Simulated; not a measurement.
YAu (2 atoms in the cell), run with an electronic-structure code.

```
crystal:
  lattice:
    - [3.5589998453, 0.0, 0.0]
    - [0.0, 3.5589998453, 0.0]
    - [0.0, 0.0, 3.5589998453]
  atoms:
    - { symbol: "Y", position: [0.0, 0.0, 0.0] }
    - { symbol: Au, position: [0.5, 0.5, 0.5] }
basis:
  ecutwfc: 420
  ecutrho_ratio: 4
kpoints:
  mp_grid: { grid: [10, 10, 10] }
hamiltonian:
  xc: pbe
scf:
  occupations: { method: fermi_dirac, width: 5.0 }
  max_iter: 80
output:
  forces: true
  stress: true
```

Command:
```bash
dft run input.yaml --threads 4 --pin off --max-ram 9216MiB --backend cpu --events-out ev --progress --plain --runs-dir out
```

**What does the convergence history look like?**

The run converged; it took 8 iterations. The residual falls at every step. From the first spectrum the program read the system as a metal and chose the Kerker preconditioner. The input holds a fault (a smearing of electronvolts). The SCF closed all the same, which doesn't make the results meaningful for the real system.

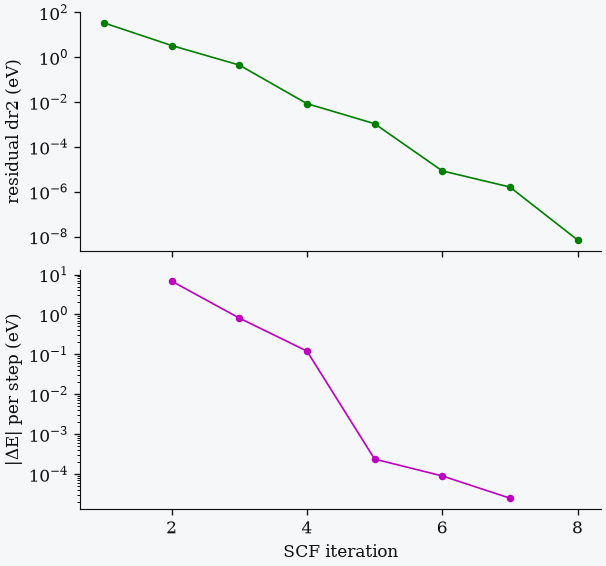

SCF iterations of a calculation: density residual dr2, step-to-step change of the Harris–Foulkes energy. Energy differences below 3 × 10⁻⁶ eV aren't drawn. The starting density is a sum of atomic densities corrected by a trained network.

Cost: the run behind this (2 atoms in its input) took 3 s (wall time) on 4 threads of Arm Neoverse V1, with a peak memory of 0.48 GiB. The host was shared with other jobs. The program was a development build.
